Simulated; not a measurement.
# C3H8O2 (1,2-propanediol) at PBE0/cc-pVDZ

Aim: the energy change on altering one bond length of C3H8O2 (1,2-propanediol) at PBE0/cc-pVDZ, from 2 runs. 

The calculation is run with an electronic-structure code.

49 further runs of the same task are left out: 49 set aside as unsound or not needed. Runs told in other sessions of the task aren't counted.

## 1. The structure to begin with

C3H8O2: 13 atoms, total charge 0, spin state singlet. SMILES: `CC(O)CO`. Geometry: relaxed at PBE0-D4/def2-TZVP. This is one conformer, not always the lowest.

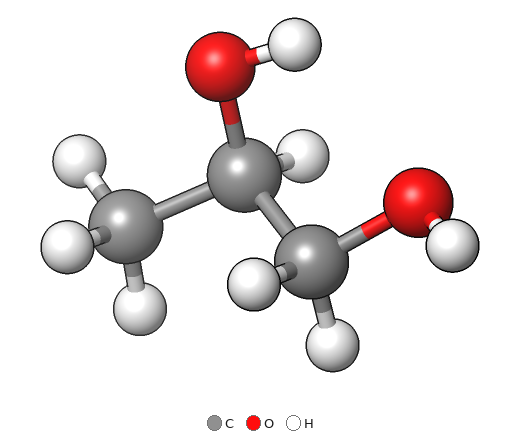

Viewed from a chosen angle; carbon grey, oxygen red, hydrogen white.

## 2. A single-point energy at PBE0/cc-pVDZ

Contents of molecule.yaml:

```yaml
basis:
  gaussian:
    orbitals: cc-pVDZ
crystal:
  periodic: [false, false, false]
  atoms:
    - {symbol: C, position_ang: [-1.436080, 0.479960, 0.609470]}
    - {symbol: C, position_ang: [-0.120920, 0.522270, -0.129310]}
    - {symbol: O, position_ang: [0.781700, 1.306260, 0.620850]}
    - {symbol: C, position_ang: [0.453850, -0.861130, -0.342780]}
    - {symbol: O, position_ang: [1.701200, -0.694950, -0.995320]}
    - {symbol: H, position_ang: [-1.813330, 1.492590, 0.757890]}
    - {symbol: H, position_ang: [-1.307260, 0.018410, 1.591510]}
    - {symbol: H, position_ang: [-2.181870, -0.086910, 0.047700]}
    - {symbol: H, position_ang: [-0.271620, 0.976190, -1.121730]}
    - {symbol: H, position_ang: [1.649140, 1.172880, 0.222610]}
    - {symbol: H, position_ang: [0.582560, -1.347000, 0.633390]}
    - {symbol: H, position_ang: [-0.233470, -1.464090, -0.950720]}
    - {symbol: H, position_ang: [2.196100, -1.514510, -0.943540]}
hamiltonian:
  xc: {name: PBE0}
accuracy: high
output: {orbitals: {seedname: orbitals}}
```

Run with:

```
$ dft run molecule.yaml --threads 1 --pin off --max-ram 3480MiB --events-out events.jsonl --progress --plain --runs-dir runs
```

Log:

```text
Warning: RAYON_NUM_THREADS=1 ignored (pool sized by the plan → 1); use --threads N
Functional definition: PBE0
  name "PBE0"
  parameter a = 0.25
  parameter kappa = 0.804
  parameter beta = 0.06672455060314922
  exchange = (1 - a)*pbe_x(kappa = kappa, mu = beta*pi^2/3) + a*exact_x
  correlation = pbe_c(beta = beta)
2691 factors; integrals over basis functions are off by at most 3.6e-9 eV
mean field evaluation 1: about -7320.2248 eV, gradient 5.8e1 eV
mean field evaluation 2: about -7317.9656 eV, gradient 6.8e1 eV
mean field evaluation 4: about -7327.1432 eV, gradient 2.4e0 eV
mean field evaluation 8: about -7327.4863 eV, gradient 2.7e-1 eV
mean field evaluation 16: about -7327.4864 eV, gradient 3.9e-5 eV
mean field -7327.48644929 eV, -269.2801602628 hartree, gradient 5.1e-8 eV, S^2 0.000000; 0 other end points of the search recorded, 0 dependent functions left out
reference -7327.48645201 eV, -269.2801603628 hartree; 21, 21 occupied and 89, 89 virtual orbitals, 2691 factors
Total energy: -7327.48645201 eV, -269.2801603628 hartree
```

It took 11 s on 1 thread of Arm Neoverse V2, shared host; peak memory 0.44 GiB.

## 3. The distorted shape at the same level

Contents of run.yaml:

```yaml
crystal:
  periodic: [false, false, false]
  atoms:
    - symbol: C
      position_ang: [-1.539054, 0.868678, -0.171510]
    - symbol: C
      position_ang: [-0.223894, 0.910988, -0.910290]
    - symbol: O
      position_ang: [0.678726, 1.694978, -0.160130]
    - symbol: C
      position_ang: [0.350876, -0.472412, -1.123760]
    - symbol: O
      position_ang: [1.598226, -0.306232, -1.776300]
    - symbol: H
      position_ang: [-1.916304, 1.881308, -0.023090]
    - symbol: H
      position_ang: [-1.410234, 0.407128, 0.810530]
    - symbol: H
      position_ang: [-2.284844, 0.301808, -0.733280]
    - symbol: H
      position_ang: [-0.374594, 1.364908, -1.902710]
    - symbol: H
      position_ang: [1.546166, 1.561598, -0.558370]
    - symbol: H
      position_ang: [0.582560, -1.347000, 0.633390]
    - symbol: H
      position_ang: [-0.336444, -1.075372, -1.731700]
    - symbol: H
      position_ang: [2.093126, -1.125792, -1.724520]
basis:
  gaussian:
    orbitals: cc-pVDZ
magnetization:
  spin_polarized: false
hamiltonian:
  xc: {name: PBE0}
accuracy: high
output: {orbitals: {seedname: orbitals}}
```

Run with:

```
$ dft run run.yaml --threads 1 --pin off --max-ram 3480MiB --events-out events.jsonl --progress --plain --runs-dir runs
```

Log, cut to the lines that bear on the results:

```text
Warning: RAYON_NUM_THREADS=1 ignored (pool sized by the plan → 1); use --threads N
[... 7 set-up lines as earlier in the session ...]
2687 factors; integrals over basis functions are off by at most 3.6e-9 eV
mean field evaluation 1: about -7316.3014 eV, gradient 5.9e1 eV
mean field evaluation 2: about -7309.6583 eV, gradient 7.9e1 eV
mean field evaluation 4: about -7323.9760 eV, gradient 4.3e0 eV
mean field evaluation 8: about -7324.3322 eV, gradient 3.6e-1 eV
mean field evaluation 16: about -7324.3326 eV, gradient 1.3e-4 eV
mean field -7324.33257031 eV, -269.1642573478 hartree, gradient 7.3e-8 eV, S^2 0.000000; 0 other end points of the search recorded, 0 dependent functions left out
reference -7324.33257299 eV, -269.1642574464 hartree; 21, 21 occupied and 89, 89 virtual orbitals, 2687 factors
Total energy: -7324.33257299 eV, -269.1642574464 hartree
```

Wall time 10 s (1 thread of Arm Neoverse V2, shared host); peak memory 0.43 GiB.

## 4. Results

At PBE0/cc-pVDZ:

```
                                                          quantity          value
                                         first shape: total energy  -269.28016 Eh
                                          first shape: HOMO energy       -7.29 eV
                                          first shape: LUMO energy        1.66 eV
                                        first shape: HOMO–LUMO gap        8.95 eV
                                     distorted shape: total energy  -269.16426 Eh
                                      distorted shape: HOMO energy       -7.18 eV
                                      distorted shape: LUMO energy       -1.36 eV
                                    distorted shape: HOMO–LUMO gap        5.82 eV
energy change with the C4–H11 bond stretched from 1.098 to 1.976 Å       3.154 eV
```

What this shows: With the C4–H11 bond stretched from 1.098 to 1.976 Å the energy rises by 3.15 eV (73 kcal/mol). The first shape isn't relaxed at this level, so the change isn't measured from a minimum. A restricted reference can't describe the breaking bond well at this length.
